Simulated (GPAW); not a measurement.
# H2 in line between two Mo chains: current against bias, fitted and tested on a withheld row

System: H2 in line between two Mo chains, 14 Mo and 2 H in the cell. Cell as run: a = 9.000, b = 9.000, c = 32.863 Å, angles 90.0, 90.0, 90.0°, 16 atoms. From the study “H2 in line between two Mo chains: converging a transmission”.

Method: GPAW LCAO, PAW setups; Landauer transmission from Green's functions with principal layers (ASE), zero bias; GPAW LCAO, PAW setups; Landauer transmission from Green's functions with principal layers (ASE), zero bias (GPAW 26.7.0). Settings shared by all rows: DZP basis, PBE, grid spacing 0.2 Å, smearing width 0.1 eV, energies (-2, 2, 0.05) eV, broadening 0.0001 eV, 1×1×3 SCF mesh, 10 k-points along the leads, period 11.25 Å, temperature 200 K. The geometry was built from estimated bond lengths and not relaxed, so the numbers describe this model structure. The run had no spin polarisation, so a magnetic state, which chains and small molecules with open shells often have, wasn't tested. The currents use the zero-bias T(E) throughout, which holds only while the bias is small against the distance to the nearest feature.

Current through one cell, from the zero-bias transmission. not self-consistent under bias; the bias window is split evenly.

The table, with one value held back:

```
bias (V)  current (μA)
     0.1          13.6
     0.2          27.2
     0.5             ?
       1         133.4
     1.5         196.5
       2         257.6
```

**Question.** Fit the rows given and predict the current at bias = 0.5 V.

**Law.** With a transmission fixed at zero bias and a window split evenly, the current is odd in the bias: the first term is the conductance and the next ones follow the change of the transmission across the window. In symbols, I = c1 V + c3 V³ + c5 V⁵, with current in μA.

**Fit.** Least squares on 5 rows gives c1 = 135.889, c3 = -2.6962 and c5 = 0.23106.

```
bias (V)  computed     fit  computed − fit
     0.1      13.6   13.59            0.01
     0.2      27.2   27.16            0.04
       1     133.4  133.42           -0.02
     1.5     196.5  196.49            0.01
       2     257.6  257.60            0.00
```

In this fit the linear term is a conductance of 1.75 G₀ (G₀ = 77.48 μS).

**Prediction.** At bias = 0.5 V the law predicts 67.61 μA. The computed value is 67.6 μA, within one unit of its last digit of the prediction. The row lies between fitted rows, so this is an interpolation. The miss is of the size of the rounding of the printed values.

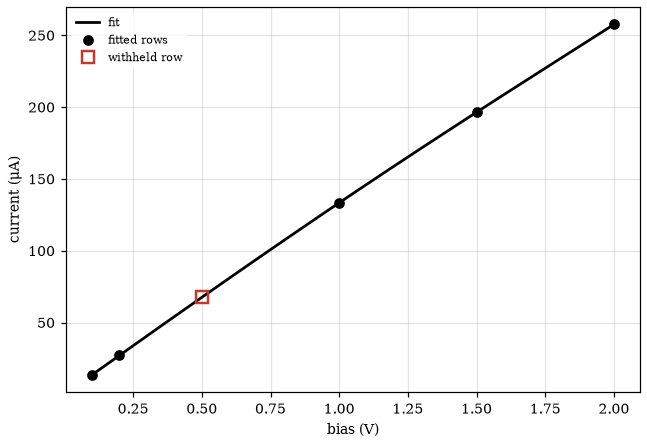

The rows, the fitted law and the withheld row.

Cost of the run (GPAW, transmission, PBE, LCAO, Mo7H, 16 atoms, k-mesh 1×1×3, basis dzp, transverse mesh 1×1): 7.3 min of wall time on 2 threads of Intel Xeon Platinum 8259CL at 2.50GHz (Skylake/Cascade Lake), shared host.

[Logs are printed without paths, hosts, clocks, repeated set-up lines and the standing remarks that a program may print on its own settings, such as how far it seeks lower states.]

[Hosts, paths, dates, database ids (printed as entryN), source tags and the programs' standing remarks are cut or masked in the printed files.]
